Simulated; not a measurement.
# Simulated STM of Au(100)-(2x1) missing row, part 2 of 3

Wanted: filled- and empty-state images of Au(100)-(2x1) missing row.

Plane-wave DFT, PBE, built-in PAW (the session's first sound run).

So far, work function, upper face (eV): step 2 (relaxation) 4.91.

**3. Band densities for the images**

This step: plane-wave DFT, PBE, built-in PAW; Tersoff-Hamann images.

In the Tersoff-Hamann model the current follows the density of the states between the Fermi level and the bias, at the tip's place. That density is a faint tail, so the mesh is dense, empty bands are added and converged tightly, and narrow windows give the spectrum.

input.yaml reads:

```yaml
crystal:
  lattice:
    - [5.7699913345, 0.0, 0.0]
    - [0.0, 2.8849956672, 0.0]
    - [0.0, 0.0, 23.12]
  atoms:
    - { symbol: Au, position: [0.25, 0.5, 0.3676470588] }
    - { symbol: Au, position: [0.75, 0.5, 0.3676470588] }
    - { symbol: Au, position: [0.0, 0.0, 0.4558823529] }
    - { symbol: Au, position: [0.5, 0.0, 0.4558823529] }
    - { symbol: Au, position: [0.2586597792, 0.5, 0.5491206992] }
    - { symbol: Au, position: [0.7413402208, 0.5, 0.5491206992] }
    - { symbol: Au, position: [0.0, 0.0, 0.6325292111] }
kpoints:
  mp_grid: { grid: [10, 20, 1] }
hamiltonian:
  xc: pbe
scf:
  occupations: { method: fermi_dirac, width: 0.05 }
  convergence: { dr2_threshold: 1.0e-09 }
  n_extra_bands: 17
efield:
  axis: 3
  dipole_correction: true
  ramp_position: 0.97
  ramp_width: 0.06
output:
  band_densities:
    - { e_range: [-0.05, 0] }
    - { e_range: [-0.4, 0] }
    - { e_range: [-1.2, 0] }
    - { e_range: [0, 0.05] }
    - { e_range: [0, 0.4] }
    - { e_range: [0, 1.2] }
    - { e_range: [-2.0, -1.8] }
    - { e_range: [-1.8, -1.6] }
    - { e_range: [-1.6, -1.4] }
    - { e_range: [-1.4, -1.2] }
    - { e_range: [-1.2, -1.0] }
    - { e_range: [-1.0, -0.8] }
    - { e_range: [-0.8, -0.6] }
    - { e_range: [-0.6, -0.4] }
    - { e_range: [-0.4, -0.2] }
    - { e_range: [-0.2, 0.0] }
    - { e_range: [0.0, 0.2] }
    - { e_range: [0.2, 0.4] }
    - { e_range: [0.4, 0.6] }
    - { e_range: [0.6, 0.8] }
    - { e_range: [0.8, 1.0] }
    - { e_range: [1.0, 1.2] }
    - { e_range: [1.2, 1.4] }
    - { e_range: [1.4, 1.6] }
    - { e_range: [1.6, 1.8] }
    - { e_range: [1.8, 2.0] }
  band_residual_tolerance: 0.0001
  dos: { projected: true, e_range: [-5, 4] }
  write_potential: true
  write_density: true
  volumetric_format: npy
```

Started as:

```console
dft run input.yaml --threads 4 --pin off --max-ram 6144MiB --backend cpu --events-out ev --progress --plain --runs-dir out
```

Numbers of over 12 decimals in the logs are rounded to 6 here.

The log of the run:

```text
[...]
Crystal: 7 atoms, lattice volume = 384.865 Å³
Basis set: ecut = 420 eV, 7539 PW (Γ)
Bands: 84, of which v1, the nominal top of the filled ones, is band 67 counted from 1 (66 counted from 0)
Symmetry: 4 space group operations
[...]
k-points: 66 of 200
[...]
SCF iter   1: F=—  HF=-92043.386102 eV  |F-HF|=—  |Δ(HF+E_count)|=         —  Δρ=2.16e-3  dr2=1.40e-1  ethr=1.77e-3  p=0.010 e·Å  D=4.88e-3 V/Å  ΔV_dip=-0.11 eV  dr2_dipole=6.20e-3  V_vac-E_F(+/−)=4.64/4.76 eV  ⟨swp⟩=7.4  Hψ=23675  notcnv=0  defer=286
[...]
SCF iter  10: F=-92043.389846 eV  HF=-92043.389846 eV  |F-HF|=2.91e-10  |Δ(HF+E_count)|=   1.54e-9  Δρ=1.72e-7  dr2=1.55e-10  ethr=1.00e-12  p=0.013 e·Å  D=6.18e-3 V/Å  ΔV_dip=-0.14 eV  dr2_dipole=7.90e-13  V_vac-E_F(+/−)=4.88/5.03 eV  ⟨swp⟩=21.5  Hψ=26375  notcnv=0
SCF 1 converged in 10 iterations: F = -92043.389846 eV  dr2 = 1.55e-10
[...]
SCF converged after 10 iterations
Free energy (F): -92043.389846 eV
[...]
Internal energy: -92043.372600 eV  (E = F + TS)
E sigma→0 (E₀):  -92043.381223 eV
Entropy (-TS):   -0.017246 eV (-2.464 meV/atom)
Fermi energy:    2.906235 eV
Dipole field:    D = 0.006182 V/Å  (p = 0.013149 e·Å, saw-weighted, corrected)
Work function:   Φ+ = 4.8845 eV   Φ− = 5.0275 eV
[...]
--- Band table (eV; the first three rows and the last of 66) ---
  k-point 0: bands = [... 63 lower, 1.1629, 1.2133, 1.2806, 2.6930, 2.9071, 3.1133, 3.3236, 4.3890, ... 13 higher]
  k-point 1: bands = [... 63 lower, 1.1416, 1.2148, 1.2466, 2.7972, 2.9827, 3.1869, 3.4717, 4.4578, ... 13 higher]
  k-point 2: bands = [... 63 lower, 1.0722, 1.2522, 1.2679, 3.0266, 3.1698, 3.3936, 3.8788, 4.6419, ... 13 higher]
  k-point 65: bands = [... 63 lower, 3.8080, 3.9117, 3.9162, 3.9338, 4.8106, 5.2620, 5.5869, 5.6031, ... 13 higher]
--- Band densities, each state counted as filled ---
  window                                       electrons  max residual (eV)  cut levels
  e_range: [-0.05, 0]                           0.140000             3.1e-6           0
  e_range: [-0.4, 0]                            0.770000             3.5e-6           0
  e_range: [-1.2, 0]                            2.490000             3.5e-6           0
  e_range: [0, 0.05]                            0.070000             4.5e-6           0
  e_range: [0, 0.4]                             0.960000             2.4e-5           0
  e_range: [0, 1.2]                             2.660000             3.9e-5           0
  e_range: [-2, -1.8]                           3.860000             3.2e-6           0
  e_range: [-1.8, -1.6]                         2.970000             3.2e-6           0
  e_range: [-1.6, -1.4]                         0.830000             3.1e-6           0
  e_range: [-1.4, -1.2]                         0.530000             2.5e-6           0
  e_range: [-1.2, -1]                           0.470000             3.2e-6           0
  e_range: [-1, -0.8]                           0.310000             3.0e-6           0
  e_range: [-0.8, -0.6]                         0.620000             3.2e-6           0
  e_range: [-0.6, -0.4]                         0.320000             2.9e-6           0
  e_range: [-0.4, -0.2]                         0.390000             3.2e-6           0
  e_range: [-0.2, 0]                            0.380000             3.5e-6           0
  e_range: [0, 0.2]                             0.360000             2.4e-5           0
  e_range: [0.2, 0.4]                           0.600000             2.3e-5           0
  e_range: [0.4, 0.6]                           0.350000             3.9e-5           0
  e_range: [0.6, 0.8]                           0.580000             1.8e-5           0
  e_range: [0.8, 1]                             0.270000             1.8e-5           0
  e_range: [1, 1.2]                             0.500000             3.0e-5           0
  e_range: [1.2, 1.4]                           0.630000             2.7e-5           0
  e_range: [1.4, 1.6]                           0.370000             3.1e-5           0
  e_range: [1.6, 1.8]                           0.560000             3.3e-5           0
  e_range: [1.8, 2]                             0.490000             1.6e-5           0
```

The job ended after 53 s (4 threads of Intel Xeon at 2.80GHz (Skylake/Cascade Lake), shared host; peak memory 2.4 GiB).

This step gave:

```yaml
energy_at_zero_smearing: -92043.3812 eV
work_function_upper_face: 4.885 eV
work_function_lower_face: 5.027 eV
dipole_along_the_normal: 0.01315 e·Å
decay_constant_at_minus_0p05_v: 1.296 Å⁻¹
decay_constant_at_minus_0p4_v: 1.280 Å⁻¹
decay_constant_at_minus_1p2_v: 1.285 Å⁻¹
decay_constant_at_plus_0p05_v: 1.229 Å⁻¹
decay_constant_at_plus_0p4_v: 1.136 Å⁻¹
decay_constant_at_plus_1p2_v: 1.093 Å⁻¹
step_between_the_vacuum_levels: -0.1429 eV
```

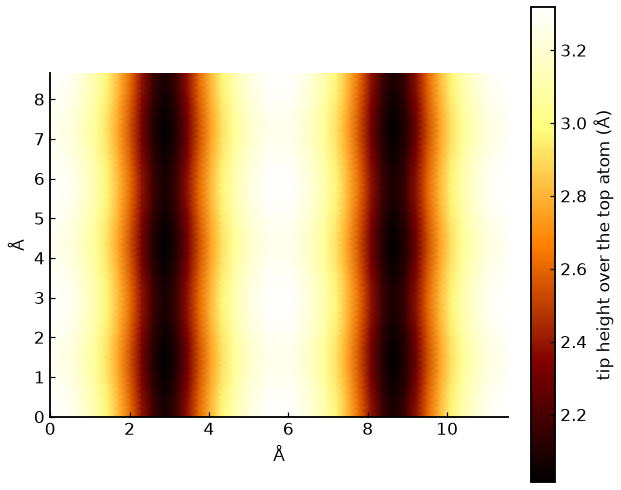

Tip height over the top atom over a1 and a2. Constant current at the density 3.009e-04 e/Å^3, sample bias +1.2 V. The cell is repeated, with its origin at the lower left corner.

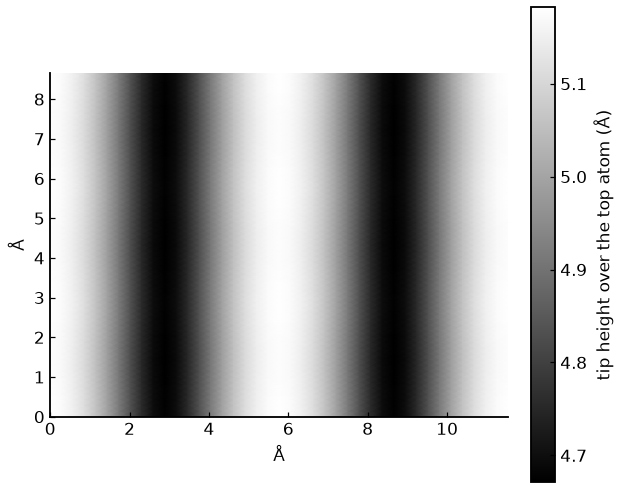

Tip height over the top atom over a1 and a2. Constant current at the density 3.814e-06 e/Å^3, sample bias +1.2 V. The cell is repeated, with its origin at the lower left corner.

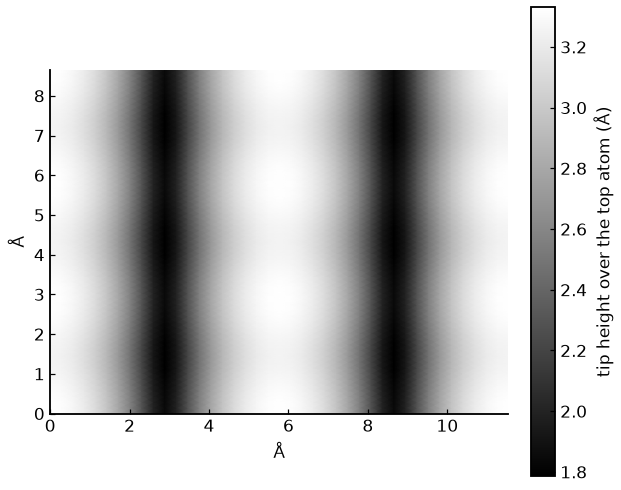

Tip height over the top atom over a1 and a2. Constant current at the density 7.002e-06 e/Å^3, sample bias -0.05 V. The cell is repeated, with its origin at the lower left corner.

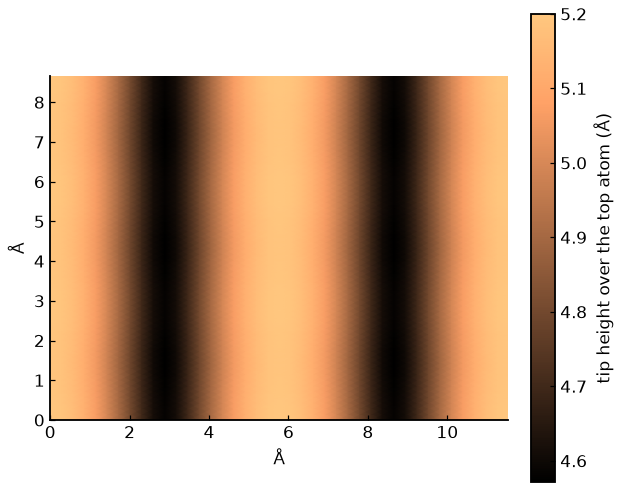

Tip height over the top atom over a1 and a2. Constant current at the density 6.889e-07 e/Å^3, sample bias -1.2 V. The cell is repeated, with its origin at the lower left corner.

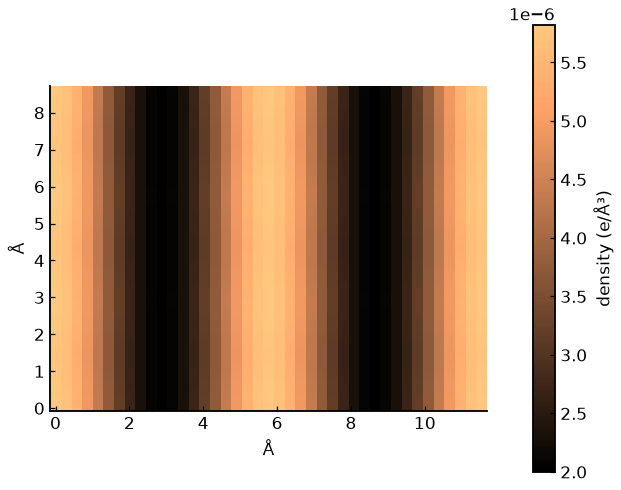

Density over a1 and a2. Constant height 5 Å over the top atom, sample bias +1.2 V. The cell is repeated, with its origin at the lower left corner.

Table of local density of states 4 A over the top atom by energy, zero at the Fermi level; values in e/(Å³ eV):

| energy (eV) | mean over the cell | over Au (atom 7) |
| --- | --- | --- |
| -1.90 | 3.5e-6 | 6.0e-6 |
| -1.70 | 7.3e-6 | 1.5e-5 |
| -1.50 | 4.7e-6 | 8.7e-6 |
| -1.30 | 3.5e-6 | 6.6e-6 |
| -1.10 | 8.3e-6 | 1.5e-5 |
| -0.90 | 8.5e-6 | 1.7e-5 |
| -0.70 | 1.0e-5 | 2.0e-5 |
| -0.50 | 6.5e-6 | 1.2e-5 |
| -0.30 | 4.6e-6 | 9.0e-6 |
| -0.10 | 8.1e-6 | 1.6e-5 |
| -0.03 | 1.1e-5 | 2.3e-5 |
| 0.03 | 1.5e-6 | 7.6e-7 |
| 0.10 | 5.5e-6 | 8.7e-6 |
| 0.30 | 3.4e-5 | 5.8e-5 |
| 0.50 | 3.4e-5 | 6.2e-5 |
| 0.70 | 3.7e-5 | 6.6e-5 |
| 0.90 | 2.5e-5 | 4.3e-5 |
| 1.10 | 3.8e-5 | 6.5e-5 |
| 1.30 | 7.4e-5 | 1.4e-4 |
| 1.50 | 5.4e-5 | 8.8e-5 |
| 1.70 | 6.4e-5 | 1.1e-4 |
| 1.90 | 3.1e-5 | 5.3e-5 |

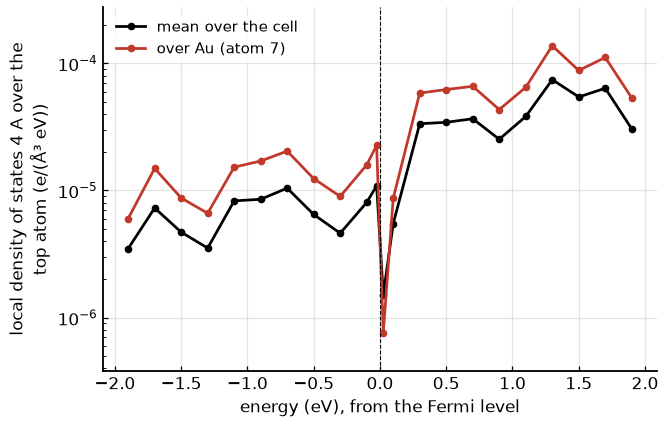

Local density of states 4 A over the top atom against energy.

States from 0 to 0.05 eV. Table of planar mean of the window's density by height over the top atom:

| height over the top atom (Å) | planar mean of the window's density (e/Å³) |
| --- | --- |
| 1.50 | 3.0e-5 |
| 1.75 | 1.7e-5 |
| 2.00 | 9.2e-6 |
| 2.25 | 5.1e-6 |
| 2.50 | 2.8e-6 |
| 2.75 | 1.6e-6 |
| 3.00 | 8.6e-7 |
| 3.25 | 4.7e-7 |
| 3.50 | 2.6e-7 |
| 3.75 | 1.4e-7 |
| 4.00 | 7.5e-8 |
| 4.25 | 4.1e-8 |
| 4.50 | 2.2e-8 |
| 4.75 | 1.2e-8 |
| 5.00 | 6.3e-9 |
| 5.25 | 3.4e-9 |
| 5.50 | 1.8e-9 |
| 5.75 | 9.7e-10 |
| 6.00 | 5.2e-10 |
| 6.25 | 2.8e-10 |
| 6.50 | 1.5e-10 |
| 6.75 | 8.3e-11 |

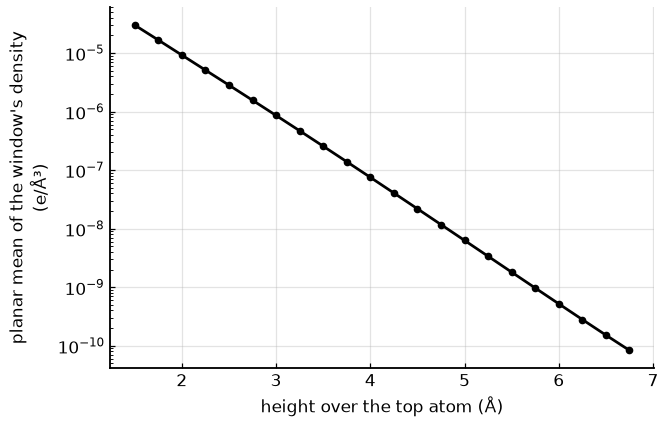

Planar mean of the window's density, plotted against height over the top atom.

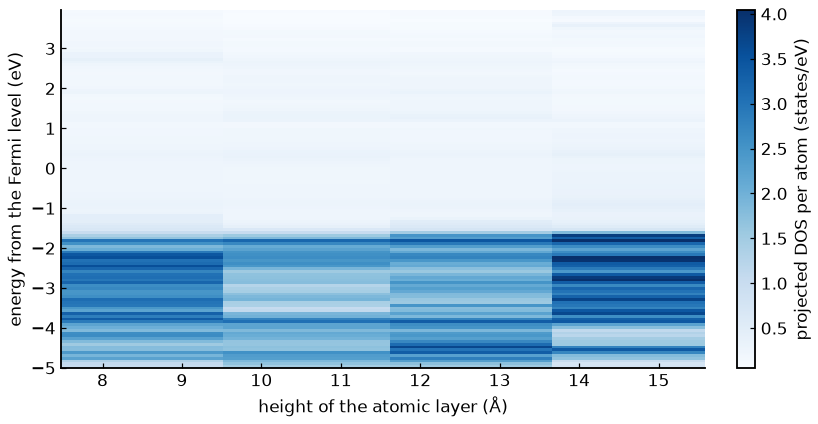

Projected DOS per atom over height of the atomic layer and energy from the Fermi level. Layers: Au2 Au2 Au2 Au from below.

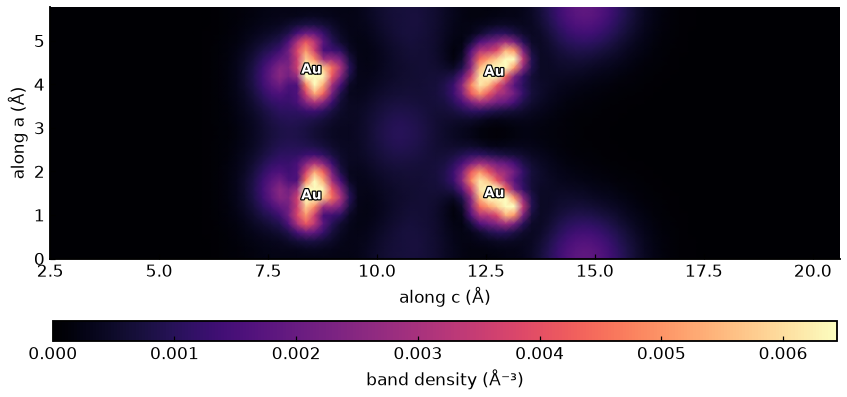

Band density in the ca plane at fractional y = 0.500, with atoms of Au within 0.2 Å of it. The far vacuum is left out of the map.

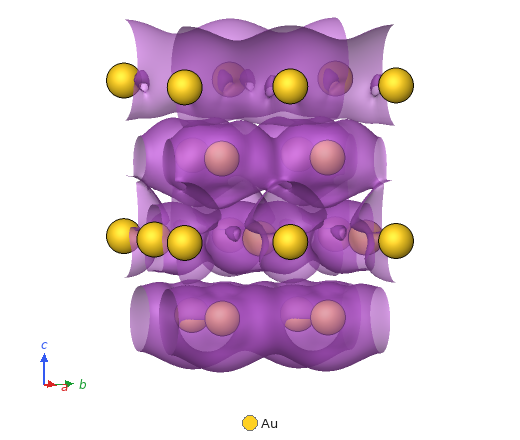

Surface of band density = 7.1e-4 Å⁻³, which holds about 70 % of the integral of its size. 1×2×1 cells are drawn.

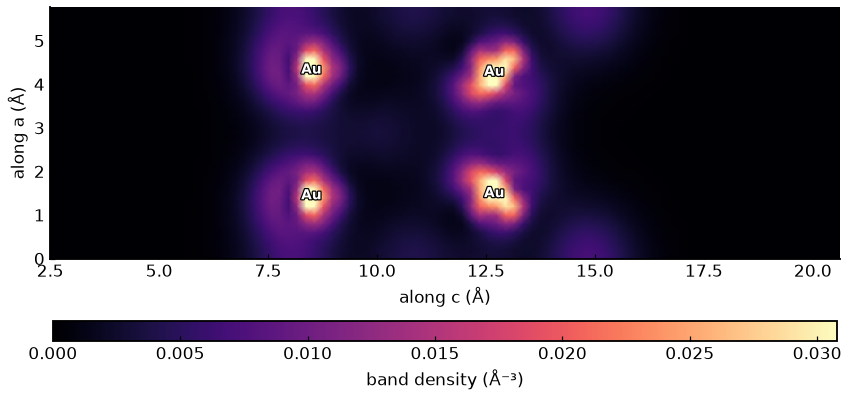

Band density in the ca plane at fractional y = 0.500, with atoms of Au within 0.2 Å of it. The far vacuum is left out of the map.

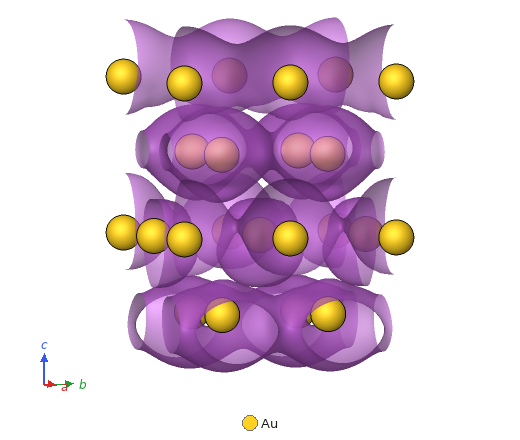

Surface of band density = 0.004 Å⁻³, which holds about 70 % of the integral of its size. 1×2×1 cells are drawn.

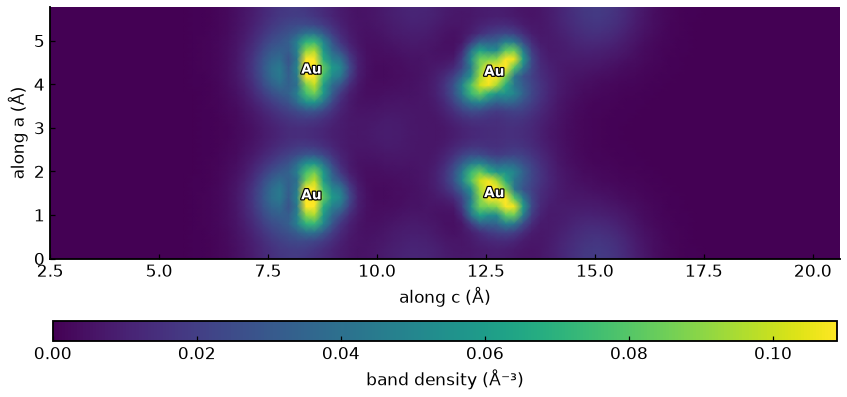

Band density in the ca plane at fractional y = 0.500, with atoms of Au within 0.2 Å of it. The far vacuum is left out of the map.

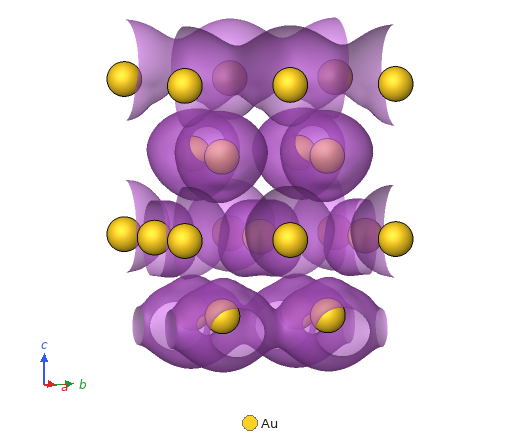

Surface of band density = 0.013 Å⁻³, which holds about 70 % of the integral of its size. 1×2×1 cells are drawn.

By hand: a state at energy E under a flat barrier decays with κ = 0.512 √(barrier in eV) Å⁻¹. For the window at +0.05 V the mean barrier is 4.88 − (+0.03) = 4.86 eV, so κ = 1.13 Å⁻¹ for states at the zone centre; the fit gives 1.23 Å⁻¹. It is larger, as for states with momentum along the surface, which decay faster.

Over the biases and setpoints the corrugation runs from 0.47 to 1.5 Å.

[end of part 2 of 3]

[Logs are printed without paths, hosts, clocks, repeated set-up lines and the standing remarks that a program may print on its own settings, such as how far it seeks lower states.]

[Hosts, paths, dates, database ids (printed as entryN), source tags and the programs' standing remarks are cut or masked in the printed files.]
